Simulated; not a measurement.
## H-SiSi-Cl chair bilayer, AA: dipole of the cell against applied field, fitted and tested on a withheld row

System: H-SiSi-Cl chair bilayer, AA, 2 Cl, 4 Si and 2 H in the cell. Cell as run: a = 3.871, b = 3.871, c = 28.795 Å, angles 90.0, 90.0, 120.0°, 8 atoms. From the study “H-SiSi-Cl chair bilayer (AA) in a perpendicular field”.

Method: plane-wave DFT, r2SCAN-D4, built-in PAW; response to a field along the normal, atoms held. The program's warnings: vacuum below Fermi and xc potential rough in thin density. Semilocal functionals give gaps that are too small, and excitons are not included.

Computed values, one withheld:

```csv
applied field (V/Å),dipole of the cell (e·Å)
-0.3,-0.0284
-0.1,?
0,0.1705
0.1,0.2357
0.5,0.4958
```

**Question.** What dipole of the cell should the row at applied field = -0.1 V/Å hold? Fit a suitable law to the other rows.

**Law.** In a weak field the induced dipole is proportional to the field, so the points should lie on a straight line whose intercept is the permanent dipole. In symbols, p = c0 + c1 F, with dipole of the cell in e·Å.

**Fit.** Least squares on 4 rows: the means are 0.075 for F and 0.2184 for the value; the sums about the means are Sxx = 0.3275 and Sxy = 0.21447. So c1 = Sxy/Sxx = 0.65487 and c0 = 0.2184 − c1 × 0.075 = 0.169285.

```csv
applied field (V/Å),computed,fit,computed − fit
-0.3,-0.0284,-0.02718,-0.00122
0,0.1705,0.16928,0.00122
0.1,0.2357,0.23477,0.00093
0.5,0.4958,0.49672,-0.00092
```

The slope, 0.655 e Å²/V, is the response of the cell; times 14.40 eV Å it is a polarisability volume α of 9.43 Å³. Over the cell's area of 12.98 Å², 4πα/A = 9.13 Å, which in a slab model is d (1 − 1/ε).

**Prediction.** At applied field = -0.1 V/Å the law predicts 0.10380 e·Å. The computed value is 0.1051 e·Å, 0.00130 above the prediction (1.3 % of it). The row lies between fitted rows, so this is an interpolation. The miss is about equal to the rms residual of the fit, 0.00108.

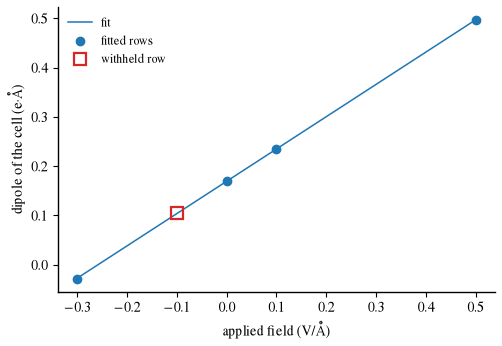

The rows, the fitted law and the withheld row.

Measured cost of this study's runs, whether or not they are used above (r2SCAN-D4, Si2HCl, 8 atoms, k-mesh 18×18×1, cutoff 500 eV), all on 4 threads of Arm Neoverse V1, shared host:

| run | runs | wall time |
| --- | --- | --- |
| SCF, bands and DOS | 2 | 73 to 76 s each |
| SCF and bands | 3 | 45 to 47 s each |

[Logs are printed without paths, hosts, clocks, repeated set-up lines and the standing remarks that a program may print on its own settings, such as how far it seeks lower states.]

[Hosts, paths, dates, database ids (printed as entryN), source tags and the programs' standing remarks are cut or masked in the printed files.]

[Maps of the electrostatic potential energy from the program leave out the sawtooth potential of an applied field or a dipole correction, so their vacuum need not be flat; planar profiles and work functions include it.]
